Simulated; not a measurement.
# From PBE to G0W0: AlAs (honeycomb monolayer)

How far does one-shot GW move the PBE gap of AlAs (honeycomb monolayer)?

Main program and level: unnamed code; PBE, then G0W0 on it, plane waves, PAW.

### Step 1. Starting point

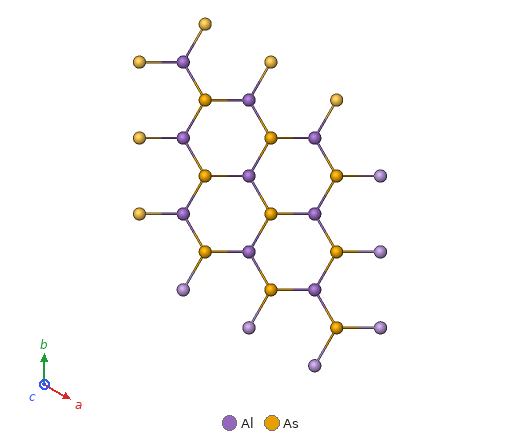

Start, viewed from above; aluminium purple, arsenic orange. 3×3×1 cells are drawn. Some periodic images of atoms are drawn too.

The cell holds 2 atoms: 1 Al and 1 As. Cell: a = 4.057 Å, b = 4.057 Å, c = 24.100 Å, α = 90.0°, β = 90.0°, γ = 120.0°. Vacuum lies along c.

The structure was relaxed with PBE. The runs that relaxed it are not among those shown. The Coulomb interaction is cut off across the vacuum.

### Step 2. The PBE band structure

Levels along a band path and on the mesh show where this functional puts the band edges.

This step: DFT, PBE, plane waves, PAW; PAW set soft_1.

File input.yaml:

```yaml
crystal:
  lattice:
    - [4.0571401681, 0.0, 0.0]
    - [-2.0285700841, 3.5135864523, 0.0]
    - [0.0, 0.0, 24.1]
  atoms:
    - { symbol: Al, position: [0.3333333333, 0.6666666667, 0.4909460612] }
    - { symbol: As, position: [0.6666666667, 0.3333333333, 0.5090539388] }
  periodic: [true, true, false]
kpoints:
  mp_grid: { grid: [6, 6, 1] }
  band_path:
    path:
      - [0, 0, 0]
      - [0.5, 0, 0]
      - [0.3333333333333, 0.3333333333333, 0]
      - [0, 0, 0]
    npoints: 10
hamiltonian:
  xc: pbe
  pseudopotentials: { kind: paw, paw: { folder: soft_1 } }
scf:
  occupations: { method: fermi_dirac, width: 0.02 }
  n_extra_bands: 4
output:
  eigenvalues: true
  write_density: true
  write_potential: true
  elf: true
  volumetric_format: npy
```

Run with:

```bash
dft run input.yaml --threads 8 --pin off --max-ram 17510MiB --backend cpu --events-out ev --progress --plain --runs-dir out
```

Numbers of over 12 decimals in the logs are rounded to 6 here.

Log:

```text
scf.n_extra_bands = 4 over 9 filled bands (N_el = 18.0): the run solves 13 bands
Engine: dft, aarch64-unknown-linux-gnu
Pseudopotentials: kind: paw
Pseudopotential: Al, paw, valence charge 3, recommended cutoff 420 eV (normal), soft_1/Al.paw
Pseudopotential: As, paw, valence charge 15, recommended cutoff 420 eV (normal), soft_1/As.paw
Functional definition: PBE
  parameter kappa = 0.804
  parameter beta = 0.066725
  exchange = pbe_x(kappa = kappa, mu = beta*pi^2/3)
  correlation = pbe_c(beta = beta)
Crystal: 2 atoms, lattice volume = 343.548 Å³
Basis set: ecut = 420 eV, 6681 PW (Γ)
Bands: 13, of which v1, the nominal top of the filled ones, is band 9 counted from 1 (8 counted from 0)
Symmetry: 6 space group operations
Space group: P3m1 (ITA 156), of the structure as read, at distance tolerance 7.0e-5 Å
k-points: 7 of 36 (time reversal used)
Non-local potential: Al, projectors of the file, l = 0: 2, l = 1: 2, l = 2: 1
Non-local potential: As, projectors of the file, l = 0: 2, l = 1: 2, l = 2: 3, l = 3: 1
PAW form: soft (Blöchl's): semilocal exchange-correlation on the pseudo side does not see the compensation charge
PAW one-centre angular grid: Al, 110 points (default); XC on 64 Gauss nodes
PAW one-centre angular grid: As, 590 points (default); XC on 64 Gauss nodes
Initial density: superposition of atomic densities (neutral atoms: chi_scale 0, normalization atom)
Initial wavefunctions: pseudopotential atomic-orbital guess
Functional: x = pbe(κ = 0.804, μ = 0.219515), c = pbe(β = 0.066725)
SCF iter   1: F=—  HF=-5394.075102 eV  |F-HF|=—  |Δ(HF+E_count)|=         —  Δρ=1.57e-2  dr2=1.73e0  ethr=3.10e-3  ⟨swp⟩=10.7  Hψ=815  notcnv=0
preconditioner: auto → none  [insulator: Δε(μ)=1.932 eV  Ē_g=9.303 eV  σ=0.020 eV  W_gap=1.00  n_scr=12 (ndim 8)  ℏωp=5.7 eV  f_vac=0.769  D(μ)=0.00/eV (n_scr^D=0)  ε∞_Penn≈1.4]
SCF iter   2: F=—  HF=-5393.761253 eV  |F-HF|=—  |Δ(HF+E_count)|=   3.14e-1  Δρ=7.69e-3  dr2=7.69e-1  ethr=3.10e-3  ⟨swp⟩=4.4  Hψ=258  notcnv=0
SCF iter   3: F=—  HF=-5393.666272 eV  |F-HF|=—  |Δ(HF+E_count)|=   9.50e-2  Δρ=4.81e-3  dr2=2.92e-1  ethr=3.10e-3  ⟨swp⟩=4.1  Hψ=327  notcnv=0
SCF iter   4: F=—  HF=-5393.617726 eV  |F-HF|=—  |Δ(HF+E_count)|=   4.85e-2  Δρ=2.40e-3  dr2=4.46e-2  ethr=1.62e-3  ⟨swp⟩=3.1  Hψ=177  notcnv=0
SCF iter   5: F=—  HF=-5393.609531 eV  |F-HF|=—  |Δ(HF+E_count)|=   8.19e-3  Δρ=6.30e-4  dr2=1.98e-3  ethr=2.48e-4  ⟨swp⟩=2.9  Hψ=167  notcnv=0
SCF iter   6: F=—  HF=-5393.609350 eV  |F-HF|=—  |Δ(HF+E_count)|=   1.82e-4  Δρ=1.14e-4  dr2=6.08e-5  ethr=1.10e-5  ⟨swp⟩=2.7  Hψ=165  notcnv=0
SCF iter   7: F=—  HF=-5393.609370 eV  |F-HF|=—  |Δ(HF+E_count)|=   2.09e-5  Δρ=2.42e-5  dr2=1.52e-6  ethr=3.38e-7  ⟨swp⟩=2.7  Hψ=130  notcnv=0
SCF iter   8: F=-5393.609371 eV  HF=-5393.609371 eV  |F-HF|=3.38e-9  |Δ(HF+E_count)|=   3.36e-7  Δρ=2.14e-6  dr2=2.54e-8  ethr=5.56e-10  ⟨swp⟩=6.3  Hψ=559  notcnv=0
SCF 1 converged in 8 iterations: F = -5393.609371 eV  dr2 = 2.54e-8
  greatest PAW one-centre occupation: 0.999 electrons in one spin orbital (limit 2), on the As atom at site 1 (counted from 0), in its partial waves of l = 2
NSCF: frozen V_eff on 31 k-points
WARN: The output density's exchange-correlation potential varies sharply where the density is thin. Do not read a vacuum level from v_tot or v_xc, or from such a field of the output density. On a cell that repeats whose density bears no net charge and no dipole along the vacuum's axis use v_es (v_loc + v_h of the components); under efield.dipole_correction with no amplitude use v_es + v_field, which holds any externa [...]
SCF converged after 8 iterations
Free energy (F): -5393.609371 eV
Harris-Foulkes:  -5393.609371 eV  (|F-HF|=3.38e-9)
Internal energy: -5393.609371 eV  (E = F + TS)
E sigma→0 (E₀):  -5393.609371 eV
Fermi energy:    -4.335522 eV
--- Per-component energies (eV) ---
  E_band       = -469.123974
  E_kinetic    = 118.261535
  E_local      = -13446.790643  (includes V_loc(G=0)·N_el)
  E_nonlocal   = -383.052352
  E_hartree    = 6729.574958
  E_xc         = -106.613324
  E_vxc        = -100.833577  (∫ρ·V_xc dr)
  E_paw        = -2482.896369  (= ΣΔE_a)
  E_vpaw       = -115.853532  (= ΣTr[D̂ρ^β])
  E_aug_tail   = -0.000008  (compensation charges beyond the density's cutoff)
  E_ewald      = 4177.906832
  E_smearing   = -0.000000  (= −TS)
  E_closure    = 0.000000  (closes the sum)
  Σ components = -5393.609371   (vs F -5393.609371, Δ=0.00e0)
--- Band table (eV; the first three rows and the last of 7) ---
  k-point 0: bands = [... 5 lower, -16.0541, -7.2230, -5.7752, -5.7752, -3.4932, -1.4596, -0.4718, -0.4718]
  k-point 1: bands = [... 5 lower, -15.8400, -7.6028, -6.7592, -6.1149, -2.5094, -1.3186 (-1.3187°), -0.2741, 0.1627]
  k-point 2: bands = [... 5 lower, -15.3115, -9.4543, -6.6372, -6.1373, -2.7413, -1.9717, 0.1003, 1.0629]
  k-point 6: bands = [... 5 lower, -14.7866, -10.1217, -8.3967, -5.1917, -3.0313, -0.1576, 1.0718, 1.7462]
  ° read free of the cell's end (the report's vacuum.weakly_bound_levels)
```

Wall time 1.7 s (8 threads of Arm Neoverse V1, shared host); peak memory 0.58 GiB; 11 s of CPU time.

This step gave:

* filled bands: 9
* gap: 1.698 eV
* valence top at: K
* conduction bottom at: Γ
* least direct gap: 2.160 eV
* cell height: 24.1 Å
* thickness between outer atoms: 0.4364 Å
* ionisation potential (top face): 5.581 eV
* electron affinity (top face): 3.883 eV

Over mesh and path the gap is 1.698 eV, from k = (0.333, 0.333, 0.000) to k = Γ. The least direct gap found is 2.160 eV, at k = (0.333, 0.333, 0.000). The program's warnings for this run: xc potential rough in thin density.

The electronic bands at the labelled points (eV, zero at the top of the highest nominally filled band):

| point | band 6 | band 7 | band 8 | band 9 | band 10 | band 11 | band 12 | band 13 |
| --- | --- | --- | --- | --- | --- | --- | --- | --- |
| Γ | -10.86 | -2.03 | -0.58 | -0.58 | 1.70 | 3.73 | 4.72 | 4.72 |
| M | -9.77 | -5.11 | -1.66 | -0.36 | 2.03 | 2.51 | 6.32 | 6.88 |
| K | -9.59 | -4.93 | -3.21 | 0.00 | 2.16 | 5.03 | 6.26 | 6.94 |
| Γ | -10.86 | -2.03 | -0.58 | -0.58 | 1.70 | 3.73 | 4.72 | 4.72 |

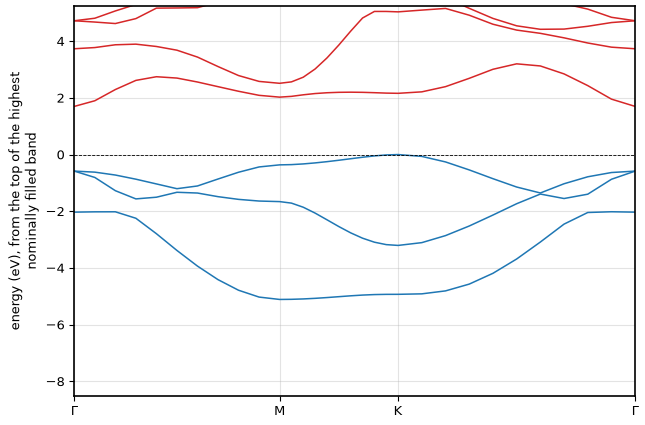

Electronic bands along the path; lines of filled and empty bands in two colours.

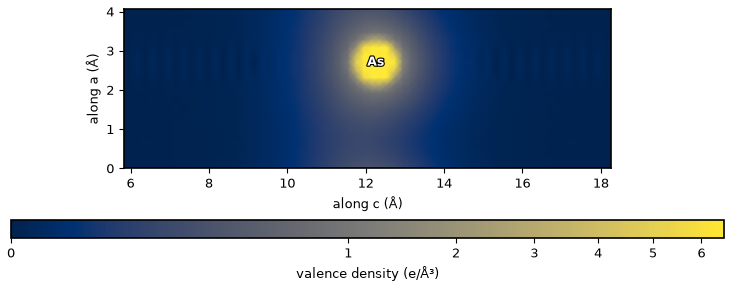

Valence density in the ca plane at fractional y = 0.333, with atoms of As within 0.2 Å of it. It is the smooth field of the valence electrons, not physical close to the nuclei. The colour scale is stretched toward low values. The far vacuum is left out of the map.

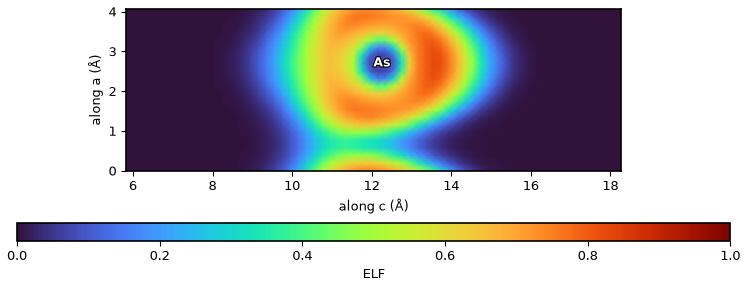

ELF in the ca plane at fractional y = 0.333, with atoms of As within 0.2 Å of it. It is the smooth field of the valence electrons, not physical close to the nuclei. The far vacuum is left out of the map.

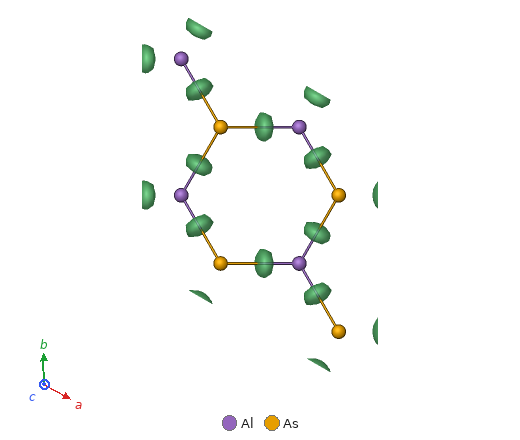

Surface of ELF = 0.85. 2×2×1 cells are drawn.

### Step 3. The quasiparticle correction

G0W0 replaces the xc potential by a self-energy built once from the orbitals of the start. Levels are corrected in the window of bands that the input names, at points of the mesh.

This step: G0W0 on PBE, plane waves, PAW; PAW set soft_1.

input.yaml, the sections that differ from step 2:

```yaml
kpoints:
  mp_grid: { grid: [6, 6, 1] }
scf:
  occupations: { method: fixed }
  convergence: { dr2_threshold: 1.0e-10 }
gw:
  n_empty_bands: 666
  ecut_chi: 90.0
  qp_bands: [v2, c2]
  qp_kpoints: band_edges
  screening: { model: contour_deformation }
# crystal, hamiltonian: as in step 2
# output: removed
```

Log:

```text
[...]
Crystal: 2 atoms, lattice volume = 343.548 Å³
Basis set: ecut = 420 eV, 6681 PW (Γ)
Bands: 13, of which v1, the nominal top of the filled ones, is band 9 counted from 1 (8 counted from 0)
Symmetry: 6 space group operations
[...]
k-points: 7 of 36 (time reversal used)
[...]
SCF iter   1: F=—  HF=-5394.075043 eV  |F-HF|=—  |Δ(HF+E_count)|=         —  Δρ=1.58e-2  dr2=1.75e0  ethr=3.10e-3  ⟨swp⟩=6.6  Hψ=549  notcnv=0  defer=11
[...]
SCF iter  10: F=-5393.609371 eV  HF=-5393.609371 eV  |F-HF|=2.91e-11  |Δ(HF+E_count)|=  2.67e-10  Δρ=8.63e-8  dr2=5.63e-11  ethr=1.00e-12  ⟨swp⟩=10.3  Hψ=698  notcnv=0
SCF 1 converged in 10 iterations: F = -5393.609371 eV  dr2 = 5.63e-11
[...]
NSCF: frozen V_eff on 7 k-points
G₀W₀ screening: q 1/7
[... further progress lines ...]
SCF converged after 10 iterations
Free energy (F): -5393.609371 eV
[...]
Internal energy: -5393.609371 eV  (E = F + TS)
E sigma→0 (E₀):  -5393.609371 eV
Fermi energy:    -5.191671 eV
[...]
--- Band table (eV; the first three rows and the last of 7) ---
  k-point 0: bands = [... 5 lower, -16.0541, -7.2230, -5.7752, -5.7752, -3.4933, -1.4596, -0.4719, -0.4719]
  k-point 1: bands = [... 5 lower, -15.8400, -7.6028, -6.7592, -6.1149, -2.5094, -1.3187 (-1.3187°), -0.2741, 0.1627]
  k-point 2: bands = [... 5 lower, -15.3115, -9.4543, -6.6372, -6.1374, -2.7413, -1.9717, 0.1003, 1.0630]
  k-point 6: bands = [... 5 lower, -14.7866, -10.1218, -8.3967, -5.1917, -3.0314, -0.1576, 1.0718, 1.7462]
  ° read free of the cell's end (the report's vacuum.weakly_bound_levels)
--- G₀W₀: contour deformation, 6 samples at zero and on the imaginary axis and 2 off it, 36 q-points, 666 empty bands' worth ---
  eigenvalues of the whole cell's RPA ε∞ on this k-mesh (on a slab, of 1 + 4πα/V) = 1.1235, 2.6255, 2.6255; static W/v taken at q = 0 is 0.597096
  gw.qp_kpoints: band_edges: 6 of 7 stored k-points solved, in 1 pass; an edge of the gap read off the rows below is read off those points alone
    valence top: of the k-points left out ik 4 came nearest to being solved in a further pass, in band 9 (counted from 1, as in the quasiparticle table): it holds the edge there only if its correction is more favourable than any solved in that band by at least 1.144 eV; those differ by 0.019 eV
    conduction bottom: of the k-points left out ik 4 came nearest to being solved in a further pass, in band 10 (counted from 1, as in the quasiparticle table): it holds the edge there only if its correction is more favourable than any solved in that band by at least 1.271 eV; those differ by 0.231 eV
    ik  band        ε_KS         Σx   Σc(E_QP)       V_xc       Z   E_QP_lin       E_QP  E_QP is
     0     8     -5.7752   -15.9676     1.2278   -13.8941  0.7232    -6.6475    -6.6208  root
     0     9     -5.7752   -15.9676     1.2278   -13.8941  0.7232    -6.6475    -6.6208  root
     0    10     -3.4933    -8.0057    -3.1962   -11.8350  0.7423    -2.8469    -2.8602  root
     0    11     -1.4596    -3.1538    -2.4034    -5.8846  0.7817    -1.1282    -1.1323  root
     1     8     -6.7592   -13.3955     1.8732   -10.6634  0.6699    -7.6735    -7.6181  root
     1     9     -6.1149   -15.7952     1.3381   -13.6021  0.7178    -6.9990    -6.9699  root
     1    10     -2.5094    -6.9148    -3.2687   -10.7184  0.7311    -1.9629    -1.9746  root
     1    11     -1.3187    -4.3035    -3.0129    -7.7193  0.7462    -0.9086    -0.9158  root
     2     8     -6.6372   -15.7099     1.5657   -13.2746  0.7081    -7.5410    -7.5068  root
     2     9     -6.1374   -13.0625     1.5156   -10.6819  0.6873    -7.0467    -7.0024  root
     2    10     -2.7413    -6.6630    -3.3854   -10.5847  0.7301    -2.1944    -2.2051  root
     2    11     -1.9717    -5.3736    -3.3978    -9.1901  0.7170    -1.5448    -1.5531  root
     3     8     -6.8510   -15.7077     1.6659   -13.1683  0.7043    -7.7616    -7.7246  root
     3     9     -5.5552   -13.4977     1.2322   -11.4114  0.7019    -6.4430    -6.4094  root
     3    10     -3.1660    -6.1436    -3.1351    -9.7354  0.7285    -2.7020    -2.7094  root
     3    11     -2.6777    -5.4563    -3.3233    -9.2454  0.7406    -2.2044    -2.2120  root
     5     8     -7.6388   -15.1272     1.9365   -12.3408  0.6804    -8.5299    -8.4888  root
     5     9     -5.5741   -13.3581     1.2230   -11.2784  0.7020    -6.4649    -6.4308  root
     5    10     -2.7679    -5.6636    -3.2151    -9.2871  0.7172    -2.3529    -2.3596  root
     5    11     -1.2592    -6.4617    -3.7577   -10.7383  0.7145    -0.7269    -0.7403  root
     6     8     -8.3967   -14.9149     2.3562   -11.7290  0.6491    -9.2645    -9.2264  root
     6     9     -5.1917   -13.8442     1.0988   -11.8986  0.7089    -6.0688    -6.0384  root
     6    10     -3.0314    -5.2331    -3.2337    -8.8691  0.7194    -2.6229    -2.6291  root
     6    11     -0.1576    -3.2157    -3.3433    -6.8727  0.7256     0.1478     0.1561  root
```

Run time: 4.6 min. Hardware: 8 threads; peak memory 12 GiB.

This step gave:

| Item | Value |
| --- | --- |
| bands summed | 675 |
| plane waves in the screening matrix | 679 |
| q-points in the mesh | 36 |
| G0W0 gap over the corrected points | 3.178 eV |
| k of the valence top | 0.3333, 0.3333, 0 |
| k of the conduction bottom | 0, 0, 0 |
| starting gap on the mesh | 1.698 eV |
| Z at the valence top | 0.7089 |
| Z at the conduction bottom | 0.7423 |
| least direct G0W0 gap over the corrected points | 3.409 eV |

Over 6 of 7 irreducible mesh points the G0W0 gap is 3.178 eV, from k = (0.333, 0.333, 0.000) to k = Γ. The PBE gap of this run on the mesh is 1.698 eV. The two states that bound the G0W0 gap lie that far apart at the start, so the correction of the gap is 3.178 − 1.698 = +1.480 eV.

Labels follow the order of the start: v1 is the top filled band, c1 the lowest empty one; levels that stay degenerate share a row, the window can cut a multiplet, doubted levels are not marked in this list, bands outside the window were not corrected, and the list may be a part of the corrected levels. Levels before and after the correction, in eV, zero at the valence-band top of each column:

|  | conduction bottom | valence top |
| --- | --- | --- |
| Kohn-Sham | 1.70 | 0.00 |
| G0W0 | 3.18 | 0.00 |

|  | level | occupation | energy (eV) |
| --- | --- | --- | --- |
| Kohn-Sham | Γ v2-v1 | 2 | -0.584 |
| Kohn-Sham | Γ c1 | 0 | 1.698 |
| Kohn-Sham | Γ c2 | 0 | 3.732 |
| Kohn-Sham | (0.333 0.333 0) v2 | 2 | -3.205 |
| Kohn-Sham | (0.333 0.333 0) v1 | 2 | 0.000 |
| Kohn-Sham | (0.333 0.333 0) c1 | 0 | 2.160 |
| Kohn-Sham | (0.333 0.333 0) c2 | 0 | 5.034 |
| G0W0 | Γ v2-v1 | 2 | -0.582 |
| G0W0 | Γ c1 | 0 | 3.178 |
| G0W0 | Γ c2 | 0 | 4.906 |
| G0W0 | (0.333 0.333 0) v2 | 2 | -3.188 |
| G0W0 | (0.333 0.333 0) v1 | 2 | 0.000 |
| G0W0 | (0.333 0.333 0) c1 | 0 | 3.409 |
| G0W0 | (0.333 0.333 0) c2 | 0 | 6.195 |

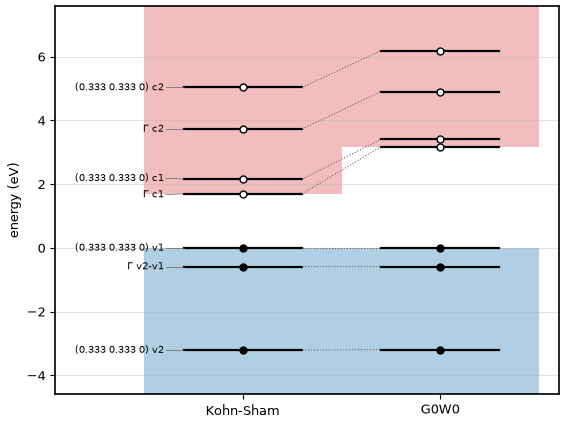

Levels before and after the correction. Shaded: valence and conduction bands. Filled marks are occupied levels, open marks empty ones.

The parts of the quasiparticle energy for the two states that bound the G0W0 gap, in eV on the run's own scale (QP = start + Σx + Σc − Vxc, with Σc at the quasiparticle energy):

| edge | k | band | start | Σx | Σc | Vxc | Z | QP |
| --- | --- | --- | --- | --- | --- | --- | --- | --- |
| valence top | (0.333, 0.333, 0.000) | 9 | −5.192 | −13.844 | 1.099 | −11.899 | 0.709 | −6.038 |
| conduction bottom | Γ | 10 | −3.493 | −8.006 | −3.196 | −11.835 | 0.742 | −2.860 |

(Continued in part 2 of 2.)

[Paths, hosts, dates, memory and timing lines, banners, echoed tables and standing remarks are left out of the program output.]

[Logs are printed without paths, hosts, clocks, repeated set-up lines and the standing remarks that a program may print on its own settings, such as how far it seeks lower states.]

[Runs of the session that timed out or met a known fault of the program may be left out.]

[Cells called generated may have been cut or substituted from an entry of the Crystallography Open Database or the Materials Project.]

[Hosts, paths, dates, database ids (printed as entryN), source tags and the programs' standing remarks are cut or masked in the printed files.]
